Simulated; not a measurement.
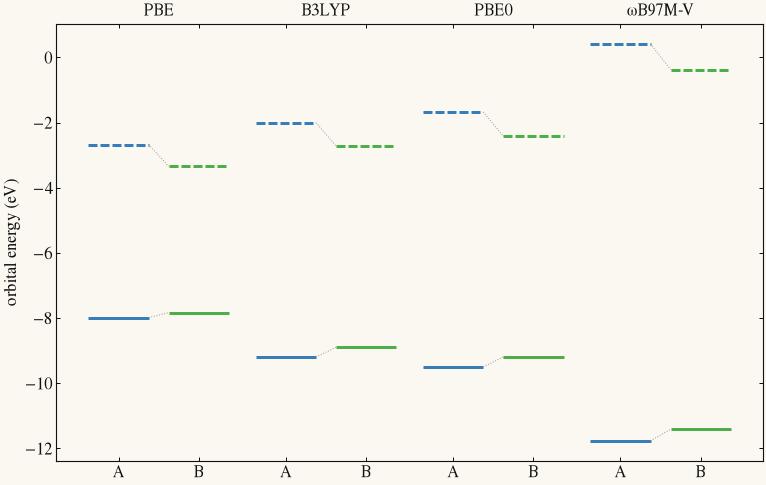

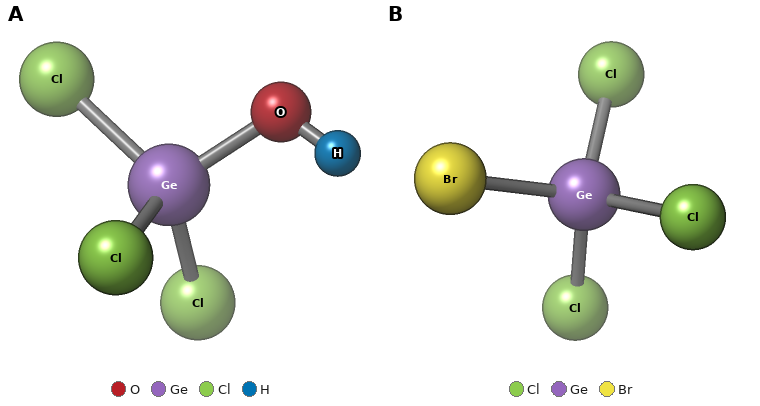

One change: A, GeHOCl₃ (SMILES [OH][Ge]([Cl])([Cl])[Cl]), becomes B, GeBrCl₃ (SMILES [Cl][Ge]([Cl])([Cl])[Br]). OH on Ge is replaced by Br. HOMO (solid) and LUMO (dashed) computed in def2-TZVPP at PBE0-D4/def2-TZVP geometries, both minima by their frequencies, gas phase. Empty levels above zero depend strongly on the basis.

Q: What does the change do to HOMO and LUMO?

A: PBE: the HOMO rises by 0.15 eV, the LUMO falls by 0.67 eV, and the separation goes from 5.31 to 4.49 eV. B3LYP: the HOMO rises by 0.30 eV, the LUMO falls by 0.72 eV, and the separation goes from 7.19 to 6.17 eV. PBE0: the HOMO rises by 0.31 eV, the LUMO falls by 0.74 eV, and the separation goes from 7.83 to 6.77 eV. ωB97M-V: the HOMO rises by 0.35 eV, the LUMO falls by 0.78 eV, and the separation goes from 12.18 to 11.04 eV.

Q: Do the functionals agree on the effect?

A: They agree on the direction for both levels; the HOMO shift lies between 0.15 and 0.35 eV and the LUMO shift between −0.78 and −0.67 eV, while the separations themselves differ by up to 6.9 eV between functionals.
